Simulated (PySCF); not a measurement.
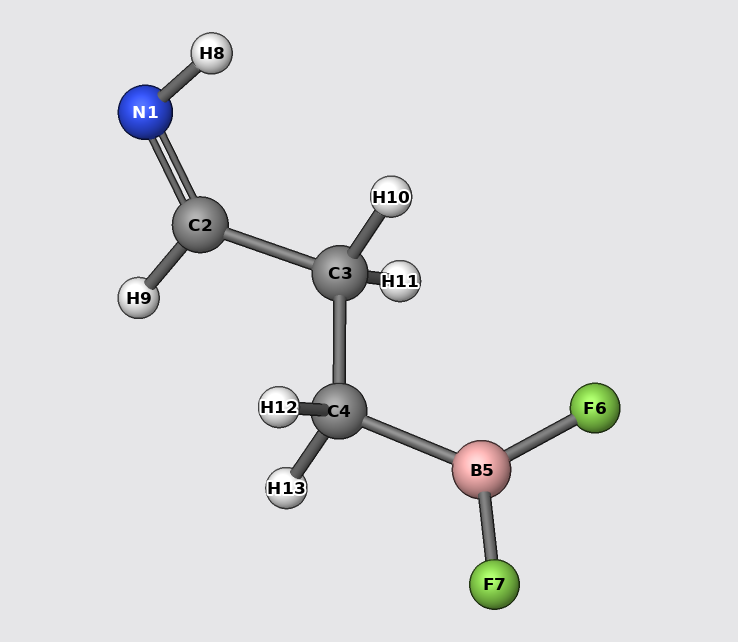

The questions are on ESP-fitted charges. The computed structure is the end point of a PBE0-D3(BJ)/def2-SVP optimisation. No frequency run is at hand to confirm it as a minimum. Level of theory: PBE0/pcSseg-1 in cyclohexane (IEF-PCM) (PySCF 2.14.0).

Question: Which atom carries the highest charge (most positive or least negative)?

Answer: B5 (0.82 e).

Question: And the lowest?

Answer: N1 (−0.78 e).

Give the ESP-fitted charges atom by atom.

```json
{"atom": "N1", "value (e)": "−0.78"}
{"atom": "C2", "value (e)": "0.33"}
{"atom": "C3", "value (e)": "0.01"}
{"atom": "C4", "value (e)": "−0.35"}
{"atom": "B5", "value (e)": "0.82"}
{"atom": "F6", "value (e)": "−0.33"}
{"atom": "F7", "value (e)": "−0.34"}
{"atom": "H8", "value (e)": "0.38"}
{"atom": "H9", "value (e)": "0.05"}
{"atom": "H10", "value (e)": "0.02"}
{"atom": "H11", "value (e)": "0.02"}
{"atom": "H12", "value (e)": "0.09"}
{"atom": "H13", "value (e)": "0.08"}
```

The PBE0/pcSseg-1 NMR shielding run behind this (13 atoms in its input) took 11 s of wall time on one thread of Arm Neoverse V2, with a peak memory of 0.88 GiB. The host was shared with other jobs, which can slow a run.
